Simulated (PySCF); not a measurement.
## Electronic structure of C6H12O2Si in real space

Input

```
{"job": {"kind": "nmr", "xc": "PBE0", "basis": "pcSseg-1"}, "charge": 0, "multiplicity": 1}
C     -2.859801     0.886654     0.040781
C     -1.557087     0.885065    -0.716999
O     -1.319829     1.695948    -1.585890
C     -0.555240    -0.147234    -0.333940
C     -0.921393    -1.203942     0.678955
C      0.426717    -0.527092    -1.433051
C      0.883064     0.364779    -0.335474
O      1.731612    -0.114073     0.628294
Si     3.343918     0.021242     0.762944
H     -3.342034    -0.084963    -0.029599
H     -3.513901     1.652592    -0.367539
H     -2.670656     1.099078     1.090932
H     -1.277530    -0.754494     1.603284
H     -0.040884    -1.796426     0.914175
H     -1.692747    -1.865306     0.287456
H      0.264227    -0.089003    -2.405709
H      0.785920    -1.544322    -1.433508
H      1.016315     1.416913    -0.568843
H      4.028258    -0.569491    -0.389699
H      3.518371    -0.734730     1.992819
H      3.743781     1.425748     0.872521
```

Launched as:

```sh
OMP_NUM_THREADS=1 python probes_run.py task.json out
```

Geometry: GFN2-xTB.

Level of theory: PBE0/pcSseg-1, SCF density, gas phase, non-relativistic (PySCF 2.14.0).

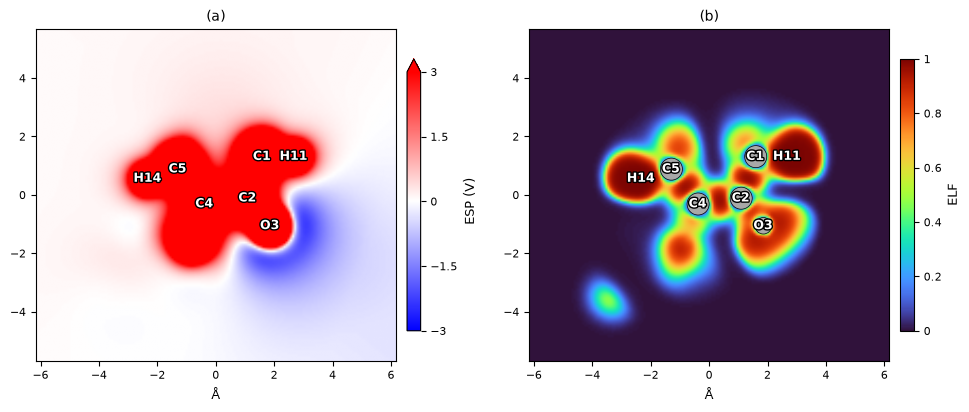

Figure 1. (a) molecular electrostatic potential; (b) ELF on the plane of atoms C1, C2 and C4. Grey discs cover the atomic cores in the ELF map.

Describe what can be read from this map.

Answer. The section cuts through C, O and H sites. C–O (1.21 Å): the ELF peaks at about 0.85 between the atoms; a short, multiple covalent bond. C–C (1.51 Å): the ELF peaks at about 0.95 between the atoms (a shared electron pair). C–H (1.09 Å): the ELF climbs to about 1 towards the hydrogen, as it does in any bond to H: an ordinary covalent bond to hydrogen. The ELF also peaks beside O3, away from the bonds: lone-pair regions. In this plane, outside the dense part of the molecule, the potential is most negative (−2.3 V) near O3.

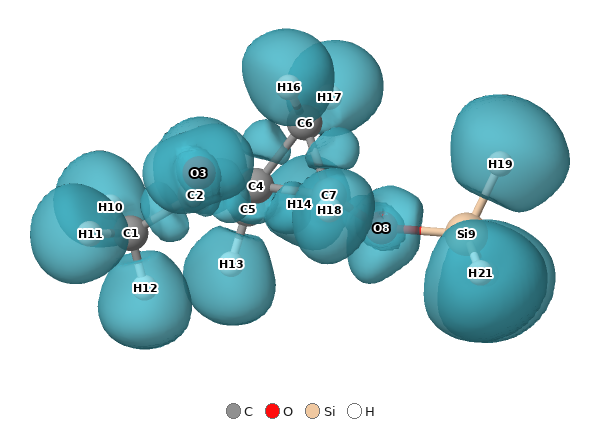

Figure 2. Isosurface of the electron localisation function at 0.75 (cyan), seen from one side. Core shells and regions of very low density are left out.

Describe the localisation domains.

Answer. The ELF exceeds this value in six regions between bonded C–C atoms (shared pairs), twelve regions around hydrogen nuclei and two regions on O in which the atom's valence shell and bonds are merged. Profiles from the grid: C–C (1.49 Å): the ELF peaks at about 0.90 between the atoms: a covalent bond.

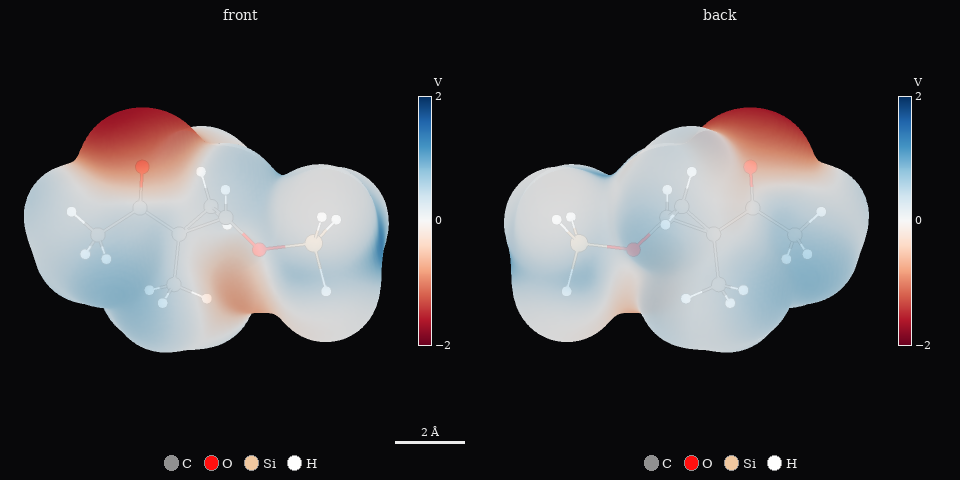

Figure 3. The molecular electrostatic potential painted on the density surface at 0.001 e/bohr³, seen from the front and from behind; red is negative and blue positive.

Which sites attract a positive test charge, and which a negative one?

Answer. A positive charge is drawn to the negative regions and a negative charge to the positive ones. The most negative region (about −1.6 V) lies over O3, the most positive (about +1.2 V) over Si9. O3 is a likely acceptor of a hydrogen bond.

Cost: the PBE0/pcSseg-1 NMR shielding run behind this (21 atoms in its input) took 1.7 min on one thread of Arm Neoverse N1, with a peak memory of 0.94 GiB. The host was shared with other jobs.
